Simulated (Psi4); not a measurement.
**C2H3O+ (SMILES CC#[O+]) at MN15/6-311+G(d,p) (density fitting with cc-pvqz-jkfit, sweep point 5)**

Aim: the vertical ionisation energy of C2H3O+ at MN15/6-311+G** (density fitting with cc-pvqz-jkfit, sweep point 5), from 2 runs. Input form: a Python script.

The calculation is run with Psi4 1.11.

5 further runs of the same task are left out: 3 that didn't finish, 2 set aside as unsound or not needed.

## Step 1: Starting point

C2H3O+ has 6 atoms, charge +1, and is taken as a singlet. SMILES: `CC#[O+]`. The coordinates come from a PBE0-D4/def2-TZVP relaxation.

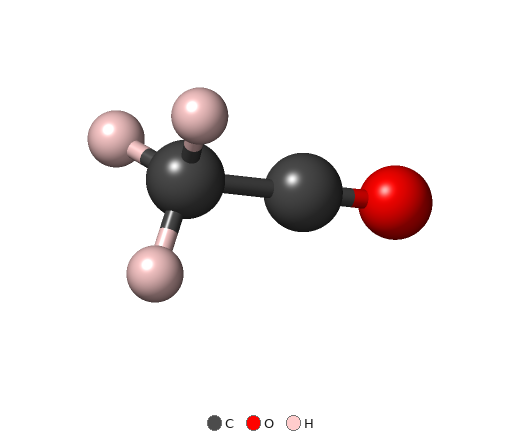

Viewed from a chosen angle; carbon dark grey, oxygen red, hydrogen pink.

## Step 2: A single-point energy at MN15/6-311+G(d,p) (density fitting with cc-pvqz-jkfit, sweep point 5)

job.py

```python
import psi4

psi4.set_memory(1600000000)
psi4.set_num_threads(1)
psi4.set_output_file('run.log', False)

molecule = psi4.geometry("""
1 1
C     -0.60773592     0.58279154    -0.36396125
C      1.16728383    -1.11985170     0.69919867
O      2.55850020    -2.45286451     1.53200097
H     -0.13927282     0.84489655    -2.36820478
H     -2.50218636    -0.23810549    -0.15779213
H     -0.47639996     2.38332259     0.65856955
units au
symmetry c1
""")

psi4.set_options({
    'basis': '6-311+G**',
    'reference': 'rks',
    'puream': True,
    'scf_type': 'df',
    'dft_radial_points': 99,
    'dft_spherical_points': 590,
    'df_basis_scf': 'cc-pvqz-jkfit',
})

e_tot = psi4.energy('MN15')
print(f'MN15 energy: {e_tot:.10f} Eh')
for k, v in sorted(psi4.core.scalar_variables().items()):
    print(f'{k:45s} {v:18.10f}')
```

On the command line:

```
$ python job.py
```

run.log:

```text
[...]
  Running in c1 symmetry.
[...]
  Nuclear repulsion =   64.708135197237624
[...]
  Multiplicity = 1
[...]
  Nalpha       = 11
  Nbeta        = 11
[...]
    Number of basis functions: 84
[...]
   @DF-RKS iter   1:  -152.65478130909980   -1.05819e-01   6.92165e-03 ADIIS/DIIS
[...]
   @DF-RKS iter   8:  -152.78897749751962   -9.56905e-09   2.46230e-07 DIIS
[...]
    Orbital Energies [Eh]
    ---------------------
    Doubly Occupied:
       1A    -19.203711     2A    -10.494386     3A    -10.348804
       4A     -1.503349     5A     -1.126957     6A     -0.885349
       7A     -0.834482     8A     -0.834478     9A     -0.820805
      10A     -0.731708    11A     -0.731693
[...]
  @DF-RKS Final Energy:  -152.78897749751962
   => Energetics <=
    Nuclear Repulsion Energy =             64.7081351972376240
    One-Electron Energy =                -327.9862566060413087
    Two-Electron Energy =                 122.0212515413380459
    DFT Exchange-Correlation Energy =     -11.5321076300539591
    Empirical Dispersion Energy =           0.0000000000000000
    VV10 Nonlocal Energy =                  0.0000000000000000
    Total Energy =                       -152.7889774975196246
[...]
 Multipole Moments:
 ------------------------------------------------------------------------------------
     Multipole            Electronic (a.u.)      Nuclear  (a.u.)        Total (a.u.)
 ------------------------------------------------------------------------------------
 L = 1.  Multiply by 2.5417464519 to convert [e a0] to [Debye]
 Dipole X            :          2.2103215           -3.0822134           -0.8718919
 Dipole Y            :         -2.1199425            2.9556645            0.8357221
 Dipole Z            :          1.3238443           -1.8458973           -0.5220530
 Magnitude           :                                                    1.3157379
[...]
```

The script printed:

```text
MN15 energy: -152.7889774975 Eh
CURRENT ENERGY                                   -152.7889774975
CURRENT REFERENCE ENERGY                         -152.7889774975
DD SOLVATION ENERGY                                 0.0000000000
DFT FUNCTIONAL TOTAL ENERGY                      -152.7889774975
DFT TOTAL ENERGY                                 -152.7889774975
DFT VV10 ENERGY                                     0.0000000000
DFT XC ENERGY                                     -11.5321076301
GRID ELECTRONS ALPHA                               10.9999999536
GRID ELECTRONS BETA                                10.9999999536
GRID ELECTRONS TOTAL                               21.9999999072
NUCLEAR REPULSION ENERGY                           64.7081351972
ONE-ELECTRON ENERGY                              -327.9862566060
PCM POLARIZATION ENERGY                             0.0000000000
PE ENERGY                                           0.0000000000
SCF ITERATION ENERGY                             -152.7889774975
SCF ITERATIONS                                      8.0000000000
SCF TOTAL ENERGY                                 -152.7889774975
TWO-ELECTRON ENERGY                               122.0212515413
XC GRID RADIAL POINTS                              99.0000000000
XC GRID SPHERICAL POINTS                          590.0000000000
XC GRID TOTAL POINTS                           337868.0000000000
```

Run time: 16 s. Hardware: 1 thread of Intel Xeon Platinum 8488C (Sapphire Rapids), shared host; peak memory 1.2 GiB.

## Step 3: Doublet [C2H3O]2+ at the same level

run.py

```python
import psi4

psi4.set_memory(1600000000)
psi4.set_num_threads(1)
psi4.set_output_file('c2h3o.out', False)

mol = psi4.geometry("""
2 2
C     -0.60773592     0.58279154    -0.36396125
C      1.16728383    -1.11985170     0.69919867
O      2.55850020    -2.45286451     1.53200097
H     -0.13927282     0.84489655    -2.36820478
H     -2.50218636    -0.23810549    -0.15779213
H     -0.47639996     2.38332259     0.65856955
units bohr
symmetry c1
""")

options = {'basis': '6-311+G**', 'reference': 'uks', 'puream': True, 'scf_type': 'df', 'dft_radial_points': 99, 'dft_spherical_points': 590, 'df_basis_scf': 'cc-pvqz-jkfit', 'maxiter': 150}
psi4.set_options(options)

e_tot, wfn = psi4.energy("MN15", return_wfn=True)
print(f'total energy {e_tot:.8f} hartree = {e_tot * 27.211386:.5f} eV')
```

On the command line:

```
$ python run.py
```

c2h3o.out:

```text
[...]
  Running in c1 symmetry.
[...]
  Nuclear repulsion =   64.708135197237624
[...]
  Multiplicity = 2
[...]
  Nalpha       = 11
  Nbeta        = 10
[...]
    Number of basis functions: 84
[...]
   @DF-UKS iter   1:  -151.89049792144706    6.58464e-01   4.72755e-03 DIIS/ADIIS
[...]
   @DF-UKS iter  17:  -151.97094859077595    8.60396e-08   4.22540e-07 DIIS
[...]
   @S^2 Observed:                7.676279846E-01
[...]
    Orbital Energies [Eh]
    ---------------------
    Alpha Occupied:
       1A    -19.544588     2A    -10.805113     3A    -10.710755
       4A     -1.826354     5A     -1.463896     6A     -1.196864
       7A     -1.159520     8A     -1.149209     9A     -1.139700
      10A     -1.085269    11A     -1.055615
    Alpha Virtual:
      12A     -0.582099    13A     -0.568369    14A     -0.409655
      15A     -0.356716    16A     -0.332521    17A     -0.305747
      18A     -0.265763    19A     -0.247597    20A     -0.246188
      21A     -0.188497    22A     -0.185755    23A     -0.182970
      24A     -0.138002    25A     -0.098164    26A     -0.035237
[...]
  @DF-UKS Final Energy:  -151.97094859077595
   => Energetics <=
    Nuclear Repulsion Energy =             64.7081351972376240
    One-Electron Energy =                -320.5370573193396240
    Two-Electron Energy =                 115.1560542228440767
    DFT Exchange-Correlation Energy =     -11.2980806915180043
    Empirical Dispersion Energy =           0.0000000000000000
    VV10 Nonlocal Energy =                  0.0000000000000000
    Total Energy =                       -151.9709485907759472
[...]
 Multipole Moments:
 ------------------------------------------------------------------------------------
     Multipole            Electronic (a.u.)      Nuclear  (a.u.)        Total (a.u.)
 ------------------------------------------------------------------------------------
 L = 1.  Multiply by 2.5417464519 to convert [e a0] to [Debye]
 Dipole X            :          1.3550966           -3.0822134           -1.7271167
 Dipole Y            :         -1.4549236            2.9556645            1.5007410
 Dipole Z            :          0.7359185           -1.8458973           -1.1099789
 Magnitude           :                                                    2.5430707
[...]
```

On the terminal:

```text
total energy -151.97094859 hartree = -4135.34014 eV
```

Wall time 44 s (1 thread of Intel Xeon Platinum 8488C (Sapphire Rapids), shared host); peak memory 1.2 GiB.

## Step 4: What came out

Level: MN15/6-311+G** (density fitting with cc-pvqz-jkfit, sweep point 5).

```
                                             quantity          value
                         singlet C2H3O+: total energy  -152.78898 Eh
                          singlet C2H3O+: HOMO energy      -19.91 eV
                          singlet C2H3O+: LUMO energy       -7.54 eV
                        singlet C2H3O+: HOMO–LUMO gap       12.37 eV
                      doublet [C2H3O]2+: total energy  -151.97095 Eh
doublet [C2H3O]2+: HOMO energy (highest over α and β)      -28.26 eV
 doublet [C2H3O]2+: LUMO energy (lowest over α and β)      -24.57 eV
                              doublet [C2H3O]2+: ⟨S²⟩          0.768
 vertical ionisation energy (to the doublet dication)      22.260 eV
```

**Reading.** The vertical ionisation energy comes to 22.26 eV (513 kcal/mol). The negative HOMO energy of the first species, 19.91 eV, lies 2.35 eV below that difference.
